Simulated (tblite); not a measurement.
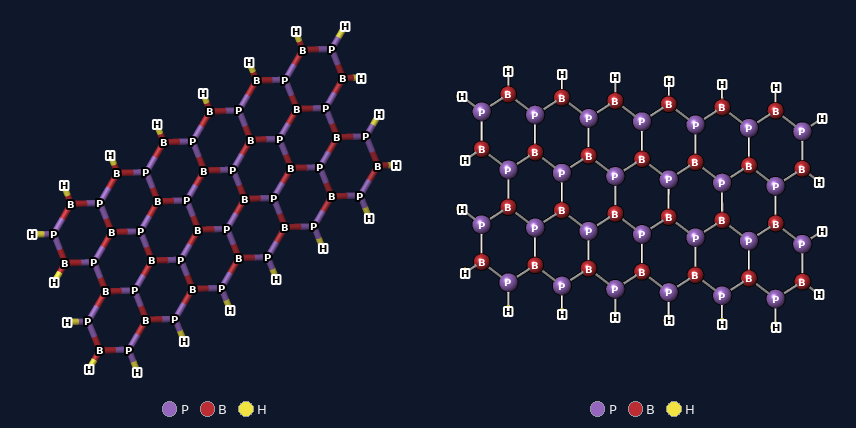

Both panels show the same species.

Geometry: a distorted geometry made from a computed force field structure, not a minimum.

Describe the molecule.

Formula B₂₆H₂₀P₂₆. All atoms lie on one plane.

The GFN2-xTB geometry optimisation behind this (72 atoms in its input) needed 26 s (wall time) on 8 threads of Arm Neoverse V1, with a peak memory of 0.15 GiB. The host was shared, so the time is rough.
